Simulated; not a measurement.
# C: one candidate of a structure search, part 2 of 4

The task: take a trial cell of C to zero force and stress.

DFT PBE, scalar-relativistic, plane waves, PAW.

**4. Coarse relaxation**

File input.yaml:

```yaml
crystal:
  lattice:
    - [-2.19118423, 2.19118423, 1.88575108]
    - [2.19118423, -2.19118423, 1.88575108]
    - [2.19118423, 2.19118423, -1.88575108]
  atoms:
    - { symbol: C, position: [0.54468137, 0.29270727, 0.2519741] }
    - { symbol: C, position: [0.04073316, 0.29270727, 0.7480259] }
    - { symbol: C, position: [0.29270727, 0.04073316, 0.7480259] }
    - { symbol: C, position: [0.29270727, 0.54468137, 0.2519741] }
    - { symbol: C, position: [0.95926684, 0.70729273, 0.2519741] }
    - { symbol: C, position: [0.45531863, 0.70729273, 0.7480259] }
    - { symbol: C, position: [0.70729273, 0.95926684, 0.2519741] }
    - { symbol: C, position: [0.70729273, 0.45531863, 0.7480259] }
basis:
  ecutwfc: 420
kpoints:
  mp_grid: { grid: [6, 6, 6] }
hamiltonian:
  xc: pbe
scf:
  occupations: { method: gaussian, width: 0.1 }
  lower_state_search: "off"
output:
  forces: true
  stress: true
  eigenvalues: true
relax:
  adjacent_minimum: "off"
  f_tol: 0.04
  max_steps: 70
  cell: { stress_tol: 0.4 }
```

The run is started by

```console
$ dft run input.yaml --threads 1 --pin off --max-ram 2560MiB --backend cpu --events-out ev --progress --plain --runs-dir out
```

Standard output:

```text
Warning: RAYON_NUM_THREADS=1 ignored (pool sized by the plan → 1); use --threads N
Engine: dft, aarch64-unknown-linux-gnu
Pseudopotentials: kind: paw
Pseudopotential: C, paw, valence charge 4, recommended cutoff 420 eV (normal), C.paw
Functional definition: PBE
  parameter kappa = 0.804
  parameter beta = 0.06672455060314922
  exchange = pbe_x(kappa = kappa, mu = beta*pi^2/3)
  correlation = pbe_c(beta = beta)
Crystal: 8 atoms, lattice volume = 36.216 Å³
Basis set: ecut = 420 eV, 703 PW (Γ), exchange–correlation on 50×50×50 points (8 copies of the dense FFT grid, shifted against one another)
Bands: 24, of which v1, the nominal top of the filled ones, is band 16 counted from 1 (15 counted from 0)
Symmetry: 16 space group operations
Space group: I4/mmm (ITA 139), of the structure as read, at distance tolerance 3.3e-5 Å
k-points: 30 of 216
Non-local potential: C, projectors of the file, l = 0: 2, l = 1: 2, l = 2: 1
PAW form: soft (Blöchl's): semilocal exchange-correlation on the pseudo side does not see the compensation charge
PAW one-centre angular grid: C, 110 points (default); XC on 64 Gauss nodes
Initial density: superposition of atomic densities (neutral atoms: chi_scale 0, normalization atom), corrected by the library's trained network
Initial wavefunctions: pseudopotential atomic-orbital guess
Functional: x = pbe(κ = 0.804, μ = 0.2195149727645171), c = pbe(β = 0.06672455060314922)
SCF iter   1: F=—  HF=-1983.919356 eV  |F-HF|=—  |Δ(HF+E_count)|=         —  Δρ=2.58e-2  dr2=1.40e-1  ethr=1.77e-3  ⟨swp⟩=7.2  Hψ=3919  notcnv=0  defer=8
preconditioner: auto → none  [insulator: Δε(μ)=0.127 eV  Ē_g=16.173 eV  σ=0.100 eV  W_gap=0.56  n_scr=12 (ndim 8)  ℏωp=34.9 eV  f_vac=0.000  D(μ)=2.24/eV (n_scr^D=18)  ε∞_Penn≈5.7]
SCF iter   2: F=—  HF=-1983.875076 eV  |F-HF|=—  |Δ(HF+E_count)|=   4.43e-2  Δρ=9.31e-3  dr2=1.23e-2  ethr=4.38e-4  ⟨swp⟩=3.0  Hψ=1553  notcnv=0  defer=56
SCF iter   3: F=—  HF=-1983.872859 eV  |F-HF|=—  |Δ(HF+E_count)|=   2.22e-3  Δρ=2.32e-3  dr2=7.55e-4  ethr=3.85e-5  ⟨swp⟩=1.1  Hψ=690  notcnv=0  defer=56
SCF iter   4: F=—  HF=-1983.872885 eV  |F-HF|=—  |Δ(HF+E_count)|=   2.61e-5  Δρ=2.79e-4  dr2=2.13e-5  ethr=2.36e-6  ⟨swp⟩=2.6  Hψ=1117  notcnv=0  defer=56
SCF iter   5: F=—  HF=-1983.872882 eV  |F-HF|=—  |Δ(HF+E_count)|=   2.64e-6  Δρ=9.35e-5  dr2=1.70e-6  ethr=6.65e-8  ⟨swp⟩=2.0  Hψ=1050  notcnv=0  defer=56
SCF iter   6: F=—  HF=-1983.872883 eV  |F-HF|=—  |Δ(HF+E_count)|=   5.28e-7  Δρ=2.74e-5  dr2=1.39e-7  ethr=5.30e-9  ⟨swp⟩=2.5  Hψ=1059  notcnv=0  defer=56
SCF iter   7: F=-1983.872883 eV  HF=-1983.872883 eV  |F-HF|=1.46e-9  |Δ(HF+E_count)|=   7.23e-8  Δρ=4.37e-6  dr2=3.94e-9  ethr=3.13e-10  ⟨swp⟩=9.6  Hψ=3182  notcnv=0
SCF 1 converged in 7 iterations: F = -1983.872883 eV  dr2 = 3.94e-9
relax step   1: F+E_penalty+E_count = -1983.87288278 eV  Δ(F+E_penalty+E_count) = +0.000e0 eV  max|allowed force component| = 1.807e0 eV/Å  Δτ_max = 0.0000 Å  P = +146.535 GPa  Ω = 36.216 Å³  (7 SCF iters, dr2 threshold 1.00e-7 eV, accepted)
[... from here on, the SCF cycles and remarks between the steps are left out, and one step in 2 is shown ...]
relax step   2: F+E_penalty+E_count = -1987.36038374 eV  Δ(F+E_penalty+E_count) = -3.488e0 eV  max|allowed force component| = 1.987e0 eV/Å  Δτ_max = 0.0312 Å  P = +65.282 GPa  Ω = 40.954 Å³  energy of the carried Pulay correction = -3.104e-2 eV  (6 SCF iters, dr2 threshold 8.00e-7 eV, accepted)
relax step   4: F+E_penalty+E_count = -1990.01846311 eV  Δ(F+E_penalty+E_count) = -4.864e-1 eV  max|allowed force component| = 1.266e0 eV/Å  Δτ_max = 0.0757 Å  P = -1.249 GPa  Ω = 50.051 Å³  energy of the carried Pulay correction = -8.118e-2 eV  (6 SCF iters, dr2 threshold 8.00e-7 eV, accepted)
relax step   6: F+E_penalty+E_count = -1990.24515947 eV  Δ(F+E_penalty+E_count) = -6.775e-2 eV  max|allowed force component| = 4.480e-1 eV/Å  Δτ_max = 0.0226 Å  P = +6.199 GPa  Ω = 48.454 Å³  energy of the carried Pulay correction = -7.314e-2 eV  (6 SCF iters, dr2 threshold 8.00e-7 eV, accepted)
relax step   8: F+E_penalty+E_count = -1990.56688191 eV  Δ(F+E_penalty+E_count) = -1.904e-1 eV  max|allowed force component| = 2.197e-1 eV/Å  Δτ_max = 0.0025 Å  P = +8.922 GPa  Ω = 49.381 Å³  energy of the carried Pulay correction = -7.784e-2 eV  (6 SCF iters, dr2 threshold 8.00e-7 eV, accepted)
relax step  10: F+E_penalty+E_count = -1990.89584036 eV  Δ(F+E_penalty+E_count) = -9.273e-2 eV  max|allowed force component| = 1.135e0 eV/Å  Δτ_max = 0.0836 Å  P = +5.963 GPa  Ω = 57.595 Å³  energy of the carried Pulay correction = -1.155e-1 eV  (6 SCF iters, dr2 threshold 8.00e-7 eV, accepted)
relax step  12: F+E_penalty+E_count = -1991.02831285 eV  Δ(F+E_penalty+E_count) = -7.559e-2 eV  max|allowed force component| = 1.632e-1 eV/Å  Δτ_max = 0.0256 Å  P = -0.135 GPa  Ω = 56.847 Å³  energy of the carried Pulay correction = -1.124e-1 eV  (5 SCF iters, dr2 threshold 8.00e-7 eV, accepted)
relax step  14: F+E_penalty+E_count = -1991.03373320 eV  Δ(F+E_penalty+E_count) = +6.089e-4 eV  max|allowed force component| = 4.902e-2 eV/Å  Δτ_max = 0.0011 Å  P = -0.662 GPa  Ω = 56.795 Å³  energy of the carried Pulay correction = -1.122e-1 eV  (4 SCF iters, dr2 threshold 8.00e-7 eV, accepted)
relax step  16: F+E_penalty+E_count = -1991.71380628 eV  Δ(F+E_penalty+E_count) = -6.795e-1 eV  max|allowed force component| = 7.807e-2 eV/Å  Δτ_max = 0.0000 Å  P = +9.814 GPa  Ω = 56.747 Å³  stress off target by 1.11e1 GPa  SCF on the basis re-selected at this cell (its energy is not comparable with the rows above)  (7 SCF iters)
relax step  18: F+E_penalty+E_count = -1992.11226626 eV  Δ(F+E_penalty+E_count) = -6.588e-2 eV  max|allowed force component| = 9.127e-1 eV/Å  Δτ_max = 0.0657 Å  P = +11.051 GPa  Ω = 69.086 Å³  energy of the carried Pulay correction = -9.542e-2 eV  (6 SCF iters, dr2 threshold 8.00e-7 eV, accepted)
relax step  20: F+E_penalty+E_count = -1992.19961072 eV  Δ(F+E_penalty+E_count) = +4.902e-3 eV  max|allowed force component| = 2.358e-1 eV/Å  Δτ_max = 0.0091 Å  P = +1.431 GPa  Ω = 71.926 Å³  energy of the carried Pulay correction = -1.194e-1 eV  (5 SCF iters, dr2 threshold 8.00e-7 eV, accepted)
relax step  22: F+E_penalty+E_count = -1992.19695833 eV  Δ(F+E_penalty+E_count) = +3.041e-3 eV  max|allowed force component| = 2.345e-2 eV/Å  Δτ_max = 0.0034 Å  P = +0.009 GPa  Ω = 74.045 Å³  energy of the carried Pulay correction = -1.364e-1 eV  (5 SCF iters, dr2 threshold 2.99e-7 eV, accepted)
relax step  24: F+E_penalty+E_count = -1992.49127574 eV  Δ(F+E_penalty+E_count) = -7.477e-2 eV  max|allowed force component| = 1.995e-1 eV/Å  Δτ_max = 0.0377 Å  P = +2.534 GPa  Ω = 80.761 Å³  energy of the carried Pulay correction = -3.085e-2 eV  (6 SCF iters, dr2 threshold 8.00e-7 eV, accepted)
relax step  26: F+E_penalty+E_count = -1992.47455817 eV  Δ(F+E_penalty+E_count) = +2.563e-2 eV  max|allowed force component| = 1.631e-1 eV/Å  Δτ_max = 0.0192 Å  P = +0.826 GPa  Ω = 90.068 Å³  energy of the carried Pulay correction = -9.581e-2 eV  (5 SCF iters, dr2 threshold 8.00e-7 eV, rejected (line search))
relax step  28: F+E_penalty+E_count = -1992.49028260 eV  Δ(F+E_penalty+E_count) = -4.281e-4 eV  max|allowed force component| = 2.664e-2 eV/Å  Δτ_max = 0.0005 Å  P = +0.231 GPa  Ω = 88.486 Å³  energy of the carried Pulay correction = -8.481e-2 eV  (4 SCF iters, dr2 threshold 8.00e-7 eV, accepted)
relax step  30: F+E_penalty+E_count = -1992.59719390 eV  Δ(F+E_penalty+E_count) = -1.059e-1 eV  max|allowed force component| = 9.221e-3 eV/Å  Δτ_max = 0.0000 Å  P = +0.670 GPa  Ω = 88.358 Å³  stress off target by 9.33e-1 GPa  SCF on the basis re-selected at this cell (its energy is not comparable with the rows above)  (5 SCF iters)
relax step  32: F+E_penalty+E_count = -1992.60203114 eV  Δ(F+E_penalty+E_count) = +7.566e-3 eV  max|allowed force component| = 1.626e-1 eV/Å  Δτ_max = 0.0180 Å  P = +0.771 GPa  Ω = 99.307 Å³  energy of the carried Pulay correction = -4.642e-2 eV  (5 SCF iters, dr2 threshold 8.00e-7 eV, accepted)
relax step  34: F+E_penalty+E_count = -1992.59458935 eV  Δ(F+E_penalty+E_count) = -1.029e-2 eV  max|allowed force component| = 2.781e-2 eV/Å  Δτ_max = 0.0053 Å  P = -0.009 GPa  Ω = 102.085 Å³  energy of the carried Pulay correction = -6.335e-2 eV  (5 SCF iters, dr2 threshold 6.89e-7 eV, accepted)
relax step  35: F+E_penalty+E_count = -1992.67116231 eV  Δ(F+E_penalty+E_count) = -7.657e-2 eV  max|allowed force component| = 3.668e-2 eV/Å  Δτ_max = 0.0000 Å  P = +0.285 GPa  Ω = 102.085 Å³  stress off target by 3.70e-1 GPa  SCF on the basis re-selected at this cell (its energy is not comparable with the rows above)  (6 SCF iters)
[... 1 line left out ...]
SCF converged after 6 iterations
Free energy (F): -1992.671162 eV
Harris-Foulkes:  -1992.671162 eV  (|F-HF|=1.18e-11)
Internal energy: -1992.669483 eV  (E = F + TS)
E sigma→0 (E₀):  -1992.670323 eV
Entropy (-TS):   -0.001679 eV (-0.210 meV/atom)
Fermi energy:    3.264464 eV
--- Per-component energies (eV) ---
  E_band       = -176.662483
  E_kinetic    = 705.659682
  E_local      = -2013.165915  (includes V_loc(G=0)·N_el)
  E_nonlocal   = 218.132352
  E_hartree    = 715.192498
  E_xc         = -378.850458
  E_vxc        = -468.511003  (∫ρ·V_xc dr)
  E_paw        = -790.565013  (= ΣΔE_a)
  E_vpaw       = -49.162763  (= ΣTr[D̂ρ^β])
  E_aug_tail   = 0.000050  (compensation charges beyond the density's cutoff)
  E_ewald      = -449.072679
  E_smearing   = -0.001679  (= −TS)
  E_closure    = 0.000000  (closes the sum)
  Σ components = -1992.671162   (vs F -1992.671162, Δ=0.00e0)
--- Forces (eV/Å), atoms counted from 1 ---
  atom   1  C      0.00000000     0.03667581    -0.00605536
  atom   2  C      0.00000000    -0.03667581    -0.00605536
  atom   3  C     -0.03667581    -0.00000000    -0.00605536
  atom   4  C      0.03667581     0.00000000    -0.00605536
  atom   5  C     -0.00000000     0.03667581     0.00605536
  atom   6  C     -0.00000000    -0.03667581     0.00605536
  atom   7  C      0.03667581     0.00000000     0.00605536
  atom   8  C     -0.03667581     0.00000000     0.00605536
  max |Σ_I F_I| component: 2.26e-17 eV/Å
--- Stress (GPa, compression-positive) ---
        0.370429      -0.000000      -0.000000
       -0.000000       0.370429       0.000000
       -0.000000       0.000000       0.112927
  P = ⅓ Tr σ = 0.2846 GPa (2.846 kbar)
--- Band table (eV; the first three rows and the last of 30) ---
  k-point 0: bands = ["-19.1110", "-15.5643", "-11.1177", "-9.5379", "-9.5379", "-5.4091", "-5.4091", "-5.3688", "-4.2228", "-4.2228", "-3.0579", "-0.8743", "0.3096", "0.8942", "2.0855", "2.7168", "4.3109", "4.3109", "6.9989", "6.9989", "7.3495", "8.5707", "10.2482", "11.9665"]
  k-point 1: bands = ["-19.1064", "-15.5669", "-11.1261", "-9.6198", "-9.5267", "-5.4139", "-5.3586", "-5.2811", "-4.2356", "-4.1869", "-2.9661", "-0.9865", "0.4040", "0.8296", "1.9618", "2.7874", "4.0633", "4.5198", "6.8035", "7.1198", "7.4378", "8.3878", "10.3392", "11.3208"]
  k-point 2: bands = ["-19.0972", "-15.5719", "-11.1428", "-9.7724", "-9.5043", "-5.4237", "-5.2535", "-5.1240", "-4.2591", "-4.1123", "-2.7745", "-1.1973", "0.6515", "0.6685", "1.7658", "2.9398", "3.5382", "4.9422", "6.4937", "7.3349", "7.5230", "8.0423", "9.8165", "11.4522"]
  k-point 29: bands = ["-19.0746", "-15.5846", "-11.1865", "-9.7896", "-9.7896", "-5.2130", "-5.2130", "-4.7213", "-4.1144", "-4.1144", "-2.3154", "-1.8307", "0.4333", "1.0733", "1.2389", "3.2582", "4.3486", "4.3486", "6.8908", "6.8908", "7.3368", "7.7212", "9.3492", "9.9020"]
--- Relaxed structure (31 steps of the walk, 30 accepted, 4 SCFs on fresh bases) ---
  F+E_penalty+E_count = -1992.67116231 eV   max|allowed force component| = 3.668e-2 eV/Å   (the final SCF, on the basis selected at the relaxed cell)
  cell:  # Å, volume = 102.0846 Å³
    - [-3.3506193953885677, 3.3506193953885677, 2.2732659160945174]
    - [3.3506193953885677, -3.3506193953885677, 2.2732659160945174]
    - [3.3506193953885677, 3.3506193953885677, -2.2732659160945174]
  atoms:
    - { symbol: C, position: [0.6966142709704558, 0.3305004439144698, 0.366113827055986] }
    - { symbol: C, position: [-0.035613383141516325, 0.33050044391446975, 0.6338861729440138] }
    - { symbol: C, position: [0.33050044391446975, -0.035613383141516325, 0.6338861729440138] }
    - { symbol: C, position: [0.3305004439144698, 0.6966142709704558, 0.366113827055986] }
    - { symbol: C, position: [1.0356133831415166, 0.6694995560855306, 0.366113827055986] }
    - { symbol: C, position: [0.30338572902954397, 0.6694995560855301, 0.6338861729440137] }
    - { symbol: C, position: [0.6694995560855306, 1.0356133831415169, 0.36611382705598616] }
    - { symbol: C, position: [0.6694995560855301, 0.30338572902954397, 0.6338861729440137] }
```

Run time: 91 s. Hardware: 1 thread of Arm Neoverse V1, shared host; peak memory 0.36 GiB.

Step by step:

```
step  E - E(step 1) (eV/cell)  largest force component (eV/Å)  pressure (GPa)  volume (Å³)
   1                   0.0000                          1.8068          146.53        36.22
   2                  -3.4875                          1.9874           65.28        40.95
   3                  -5.6592                          1.2938           16.86        45.85
   4                  -6.1456                          1.2655           -1.25        50.05
   5                  -6.3045                          0.5508            0.81        49.00
   6                  -6.3723                          0.4480            6.20        48.45
   7                  -6.5036                          0.3146           20.00        47.94
   8                  -6.6940                          0.2197            8.92        49.38
   9                  -6.9302                          0.5181            3.95        52.22
  10                  -7.0230                          1.1351            5.96        57.59
  11                  -7.0798                          0.5803           -3.57        58.95
  12                  -7.1554                          0.1632           -0.14        56.85
  13                  -7.1615                          0.0535            0.63        56.63
  14                  -7.1608                          0.0490           -0.66        56.79
  15                  -7.1614                          0.0013            0.01        56.75
  16                  -7.8409                          0.0781            9.81        56.75
  17                  -8.1735                          0.2010            4.14        62.96
  18                  -8.2394                          0.9127           11.05        69.09
  19                  -8.3316                          0.1160            1.53        70.46
  20                  -8.3267                          0.2358            1.43        71.93
  21                  -8.3271                          0.0692            0.05        73.55
  22                  -8.3241                          0.0234            0.01        74.05
  23                  -8.5436                          0.0320            2.31        74.05
  24                  -8.6184                          0.1995            2.53        80.76
  25                  -8.6273                          0.1077           -0.02        86.54
  26                  -8.6017                          0.1631            0.83        90.07
  27                  -8.6170                          0.0081           -0.23        88.51
  28                  -8.6174                          0.0266            0.23        88.49
  29                  -8.6184                          0.0017            0.00        88.36
  30                  -8.7243                          0.0092            0.67        88.36
  31                  -8.7367                          0.0345            0.73        94.81
  32                  -8.7291                          0.1626            0.77        99.31
  33                  -8.7114                          0.0647           -0.32       103.63
  34                  -8.7217                          0.0278           -0.01       102.08
  35                  -8.7983                          0.0367            0.28       102.08
```

Step 1 is the start. Steps 16, 23, 30, 35 each repeat the geometry before them on a plane-wave basis chosen anew, so the energy can jump there without any move. Step 26 was tried and not accepted. The walk judges its steps with a correction for the finite basis (Pulay term) that this column leaves out, so accepted steps can climb here and lower ones be refused.

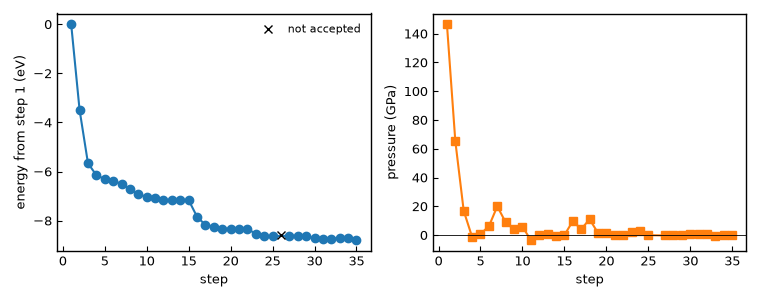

Energy and pressure along the relaxation.

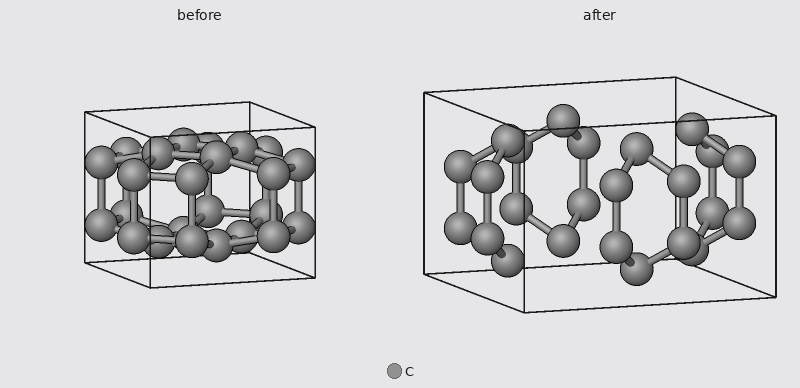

The structure before (left) and after (right) the relaxation, drawn at the same scale.

Lengths and angles in the start's conventional setting:

|  | before | after | change |
| --- | --- | --- | --- |
| a (Å) | 4.382 | 6.701 | +52.9 % |
| b (Å) | 4.382 | 6.701 | +52.9 % |
| c (Å) | 3.772 | 4.547 | +20.5 % |
| volume (Å³/atom) | 4.53 | 12.76 | +181.9 % |
| shortest distance (Å) | 1.562 | 1.465 | -6.2 % |
| space group (0.01 Å) | I4/mmm | I4/mmm | same |

The end holds layers, chains or molecules that no bond joins, and this functional has no dispersion term, so the space between them comes out too large.

The run keeps the 16 symmetry operations of the start, so it could not have lowered the symmetry.

**5. Spin check on a coarse mesh**

File input.yaml:

```yaml
crystal:
  lattice:
    - [-3.3506193954, 3.3506193954, 2.2732659161]
    - [3.3506193954, -3.3506193954, 2.2732659161]
    - [3.3506193954, 3.3506193954, -2.2732659161]
  atoms:
    - { symbol: C, position: [0.696614271, 0.3305004439, 0.3661138271], spin: 1.0 }
    - { symbol: C, position: [0.9643866169, 0.3305004439, 0.6338861729], spin: 1.0 }
    - { symbol: C, position: [0.3305004439, 0.9643866169, 0.6338861729], spin: 1.0 }
    - { symbol: C, position: [0.3305004439, 0.696614271, 0.3661138271], spin: 1.0 }
    - { symbol: C, position: [0.0356133831, 0.6694995561, 0.3661138271], spin: 1.0 }
    - { symbol: C, position: [0.303385729, 0.6694995561, 0.6338861729], spin: 1.0 }
    - { symbol: C, position: [0.6694995561, 0.0356133831, 0.3661138271], spin: 1.0 }
    - { symbol: C, position: [0.6694995561, 0.303385729, 0.6338861729], spin: 1.0 }
basis:
  ecutwfc: 420
kpoints:
  mp_grid: { grid: [4, 4, 4] }
hamiltonian:
  xc: pbe
scf:
  occupations: { method: gaussian, width: 0.1 }
  lower_state_search: "off"
output:
  forces: true
  stress: true
  eigenvalues: true
  populations: true
magnetization:
  spin_polarized: true
```

The run is started by

```console
$ dft run input.yaml --threads 1 --pin off --max-ram 2560MiB --backend cpu --events-out ev --progress --plain --runs-dir out
```

Standard output, cut to the lines that bear on the results:

```text
[...]
SCF converged after 15 iterations
Magnetization: 0.0000 μB (16.0000 up, 16.0000 down)
Absolute magnetization: 0.0000 μB (∫|ρ↑−ρ↓|, with the PAW one-centre terms)
Spin contamination: 0.0000 ħ² per cell (⟨S²⟩ above its minimum at these occupations)
[...]
Free energy (F): -1992.670824 eV
[...]
E sigma→0 (E₀):  -1992.668869 eV
Entropy (-TS):   -0.003910 eV (-0.489 meV/atom)
Fermi energy:    3.229446 eV
[...]
--- Band table (eV; the first three rows and the last of 26) ---
[... band rows left out ...]
[...]
--- Löwdin populations: 8 sites ---
  site symbol       q [e]    m [muB]
     0      C      3.9473     0.0000
     1      C      3.9473     0.0000
     2      C      3.9473     0.0000
     3      C      3.9473     0.0000
     4      C      3.9473     0.0000
     5      C      3.9473     0.0000
     6      C      3.9473     0.0000
     7      C      3.9473     0.0000
  spilling = 0.013168 (of n_electrons = 32.000000)
```

Run time: 7.5 s. Hardware: 1 thread of Arm Neoverse V1, shared host; peak memory 0.35 GiB.

By site:

| atom | Löwdin electrons |
| --- | --- |
| C1 | 3.95 |
| C2 | 3.95 |
| C3 | 3.95 |
| C4 | 3.95 |
| C5 | 3.95 |
| C6 | 3.95 |
| C7 | 3.95 |
| C8 | 3.95 |

The Löwdin counts miss 0.42 of the 32 electrons, which the atomic orbitals do not span, so they are no charges.

The same cell is solved with trial moments on C. The largest site moment that stays is 0.00 μB and the cell's total 0.00 μB. The workflow keeps spin only above 0.25 μB on a site, so the next run goes without spin.

(Continued in part 3 of 4.)
